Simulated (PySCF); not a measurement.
# Optimise calculation, with input and output: CH5CuO

The run: optimise calculation of CH5CuO, SMILES [CH3][Cu-][OH2+]. Method and program: wB97/STO-3G, RKS (PySCF 2.14.0).

The run did not end well. The atoms were displaced at random from an optimised geometry. Figures and captions count atoms from 1; the log counts them from 0 in places.

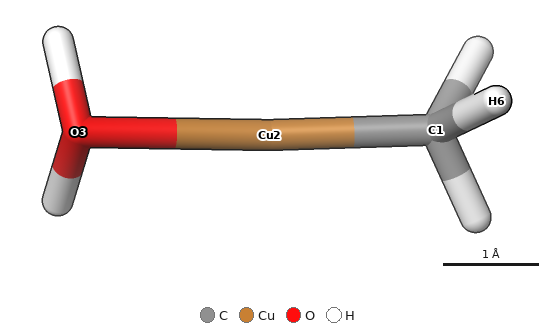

Figure 1. The input geometry (stick view, seen at an oblique angle; atoms are numbered from 1 in the order of the input). Sticks mark near contacts. Bond lengths as drawn: Cu–O 2.05 Å, C–Cu 1.76 Å, C–H 1.04 to 1.19 Å and H–O 1.09 to 1.12 Å.

## Input (input.py)
```python
from pyscf import gto, dft
from pyscf.geomopt.geometric_solver import kernel as optimise

mol = gto.M(
    atom=[
    ('C', (-0.733315, 1.232771, -0.472028)),
    ('Cu', (0.177639, -0.215354, -0.053821)),
    ('O', (1.408556, -1.786168, 0.419266)),
    ('H', (-1.281807, 1.805606, 0.409436)),
    ('H', (-1.412495, 1.084352, -1.245334)),
    ('H', (-0.126928, 2.154473, -0.874483)),
    ('H', (1.389722, -1.641402, 1.500226)),
    ('H', (0.583543, -2.525984, 0.291099)),
],
    basis='sto-3g',
    max_memory=1860,
    verbose=3,
)

mf = dft.RKS(mol)
mf.xc = 'wb97'
mf = mf.density_fit(auxbasis='def2-universal-jkfit')
mf.max_cycle = 100
converged, mol_eq = optimise(mf, maxsteps=100, convergence_set='GAU_TIGHT')
print('converged:', converged)
print(mol_eq.tostring())

mf.reset(mol_eq)
mol = mol_eq
mf.kernel()
if not mf.converged:
    mf = mf.newton().run(mf.mo_coeff, mf.mo_occ)
energy = mf.e_tot
print('Final energy', energy)
```

Launched with:
```bash
OMP_NUM_THREADS=1 python input.py
```

## The program's output
```
#|     Arguments passed to driver run_optimizer():      |#
convergence_set           GAU_TIGHT
customengine              <pyscf.geomopt.geometric_solver.PySCFEngine object>
maxiter                   100
----------------------------------------------------------
Custom engine selected.
Bonds will be generated from interatomic distances less than 1.20 times sum of covalent radii
24 internal coordinates being used (instead of 24 Cartesians)
Internal coordinate system (atoms numbered from 1):
Distance 1-2
Distance 1-4
Distance 1-5
Distance 1-6
Distance 2-3
Distance 3-7
Distance 3-8
Angle 2-1-4
Angle 2-1-5
Angle 2-1-6
Angle 4-1-5
Angle 4-1-6
Angle 5-1-6
Angle 2-3-7
Angle 2-3-8
Angle 7-3-8
LinearAngleX 1-2-3
LinearAngleY 1-2-3
Dihedral 4-1-3-7
Dihedral 4-1-3-8
Dihedral 5-1-3-7
Dihedral 5-1-3-8
Dihedral 6-1-3-7
Dihedral 6-1-3-8
Translation-X 1-8
Translation-Y 1-8
Translation-Z 1-8
Rotation-A 1-8
Rotation-B 1-8
Rotation-C 1-8
<class 'geometric.internal.Distance'> : 7
<class 'geometric.internal.Angle'> : 9
<class 'geometric.internal.LinearAngle'> : 2
<class 'geometric.internal.Dihedral'> : 6
<class 'geometric.internal.TranslationX'> : 1
<class 'geometric.internal.TranslationY'> : 1
<class 'geometric.internal.TranslationZ'> : 1
<class 'geometric.internal.RotationA'> : 1
<class 'geometric.internal.RotationB'> : 1
<class 'geometric.internal.RotationC'> : 1
> ===== Optimization Info: ====
> Job type: Energy minimization
> Maximum number of optimization cycles: 100
> Initial / maximum trust radius (Angstrom): 0.100 / 0.300
> Convergence Criteria:
> Will converge when all 5 criteria are reached:
>  |Delta-E| < 1.00e-06
>  RMS-Grad  < 1.00e-05
>  Max-Grad  < 1.50e-05
>  RMS-Disp  < 4.00e-05
>  Max-Disp  < 6.00e-05
> === End Optimization Info ===

Geometry optimization cycle 1
Cartesian coordinates (Angstrom)
 Atom        New coordinates             dX        dY        dZ
   C  -0.733315   1.232771  -0.472028    0.000000  0.000000  0.000000
  Cu   0.177639  -0.215354  -0.053821    0.000000  0.000000  0.000000
   O   1.408556  -1.786168   0.419266    0.000000  0.000000  0.000000
   H  -1.281807   1.805606   0.409436    0.000000  0.000000  0.000000
   H  -1.412495   1.084352  -1.245334    0.000000  0.000000  0.000000
   H  -0.126928   2.154473  -0.874483    0.000000  0.000000  0.000000
   H   1.389722  -1.641402   1.500226    0.000000  0.000000  0.000000
   H   0.583543  -2.525984   0.291099    0.000000  0.000000  0.000000

WARN: Mole.unit (angstrom) is changed to Bohr

SCF not converged.
SCF energy = -1705.01555955685
--------------- DFRKS_Scanner gradients ---------------
         x                y                z
0 C     1.0107080242    -0.3971932428     1.5010159839
1 Cu     2.7976096752    -4.2652453931     1.6114319379
2 O    -0.3916279457     0.5996556981    -0.8744934086
3 H    -1.4797002845     1.5593446149     2.3461397921
4 H    -3.1778450496    -0.7292642455    -3.6253675839
5 H     1.7041158334     2.6364200981    -1.1423383002
6 H    -0.3049115878     0.4875410464     0.3104487388
7 H    -0.1577862877     0.1085806368    -0.1260515362
----------------------------------------------
cycle 1: E = -1705.01555956  dE = -1705.02  norm(grad) = 8.88055
RuntimeError: Nuclear gradients of <pyscf.scf.hf.DFRKS_Scanner object> not converged
```

## Outcome

- outcome: not converged
- basis functions: 33
- hardware: 1 thread of Intel Xeon @ 2.50GHz (Skylake/Cascade Lake), 189 GiB of memory available, shared host
- wall time: 70 s
- peak memory: 0.4 GiB

## Diagnosis

The run did not converge: “RuntimeError” Its last values are not results.
